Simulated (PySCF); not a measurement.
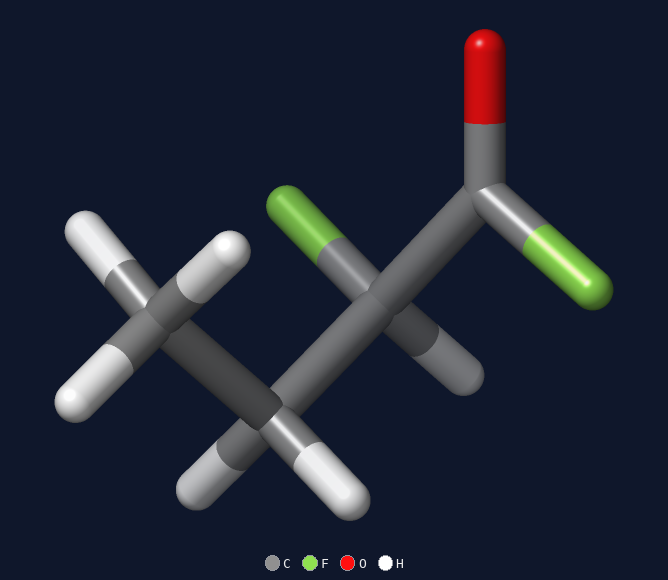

Rendered structure (stick style).

The computed structure is the end point of a GFN2-xTB optimisation. No frequency run is at hand to confirm it as a minimum.

Description:

It has 13 atoms: 4 carbon, 6 hydrogen, 2 fluorine and 1 oxygen (C4H6F2O). As SMILES it reads `CC[C@@H](F)C(=O)F`. It has no ring. Among its groups: C–F bond. This geometry has C1 symmetry. Coordination: 3 C tetrahedral; 1 C trigonal planar.

The parts below concern this one geometry. Atoms keep their numbers from picture to picture.

## Excitation

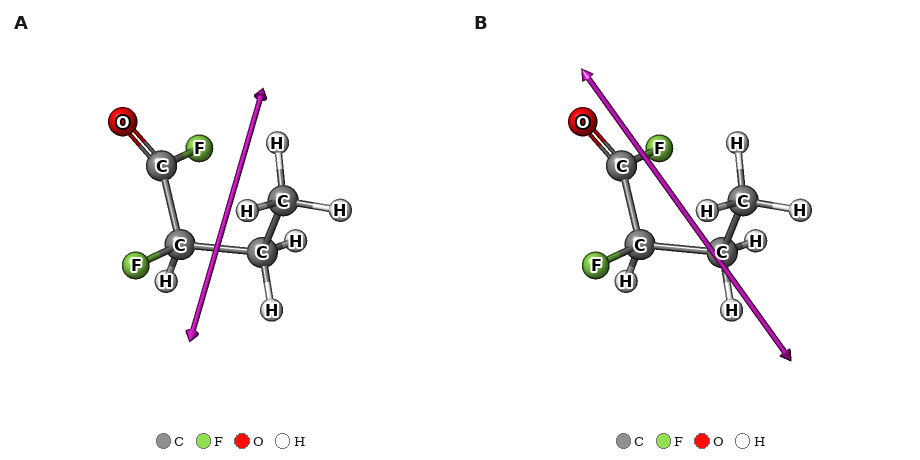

The double arrows show the directions of two transition dipoles from the ground state (lengths mean nothing). No frequency run is at hand to confirm it as a minimum. Level of theory: TDDFT PBE0/def2-SVPD, vertical, gas phase, core orbitals frozen in the response (PySCF 2.14.0).

**One belongs to singlet state 5 and one to singlet state 7. Which is which?**

A: state 5, 8.67 eV (143 nm), oscillator strength 0.017, mainly HOMO → LUMO+1 (weight 0.94).
B: state 7, 9.09 eV (136 nm), oscillator strength 0.031, of mixed character, with the largest part HOMO−4 → LUMO (weight 0.48).

## Polarisability

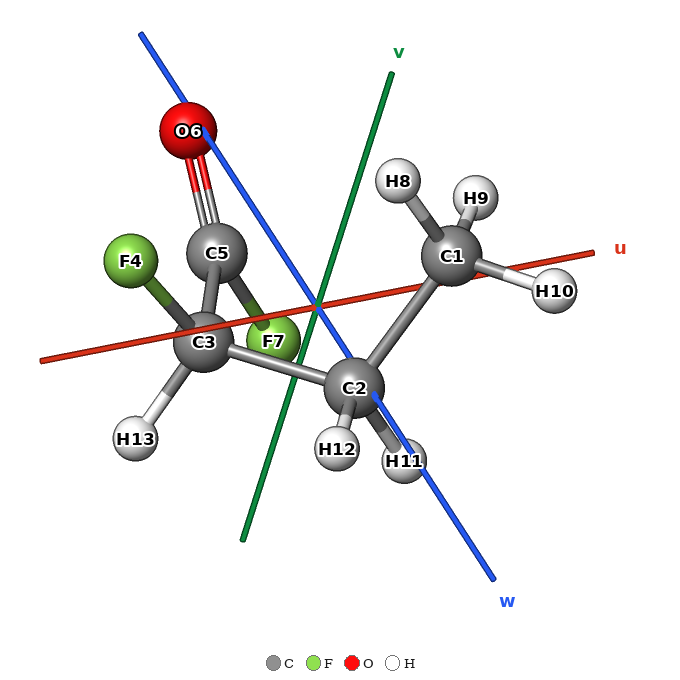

The lines u, v and w are the principal axes of the static dipole polarisability. No frequency run is at hand to confirm it as a minimum. Computed with PBE0/def2-SVPD (PySCF 2.14.0).

**Along which axis is the molecule most polarisable, and along which least?**

Most along w, least along u.

**Give the three principal values.**

u 49.2, v 51.8, w 57.1 bohr³; mean 52.7, anisotropy 7.0 bohr³.

## Core levels

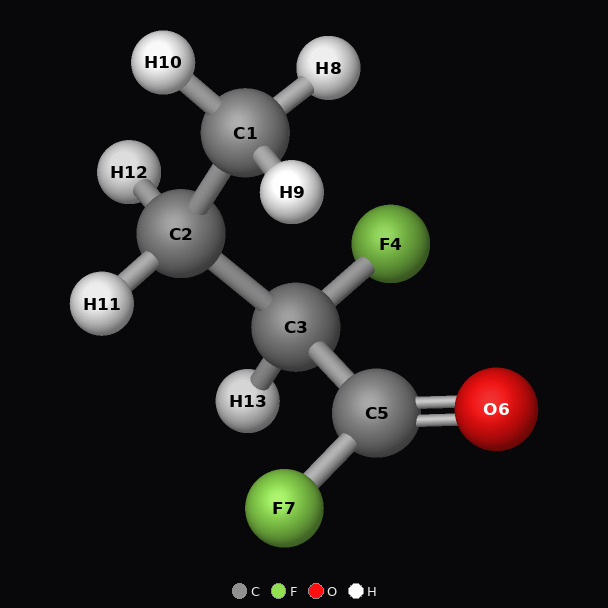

No frequency run is at hand to confirm it as a minimum. Properties computed with delta-SCF UKS SCAN, pcX-2 on the ionised atom, pcseg-1 elsewhere, spin-free X2C (PySCF 2.14.0).

Give the core-electron binding energies (to vacuum) of C1 1s, C2 1s, C3 1s, F4 1s, C5 1s, O6 1s, F7 1s.

| atom | level | binding energy (eV) |
| --- | --- | --- |
| C1 | 1s | 291.1 |
| C2 | 1s | 291.6 |
| C3 | 1s | 294.2 |
| F4 | 1s | 693.1 |
| C5 | 1s | 296.2 |
| O6 | 1s | 539.3 |
| F7 | 1s | 693.5 |

Timing: of two timed runs behind this (inputs of 13 atoms), the shorter took 47 s of wall time and the longer 2.7 min, on one thread (processor not recorded). For example: TDDFT PBE0/def2-SVPD, 47 s.
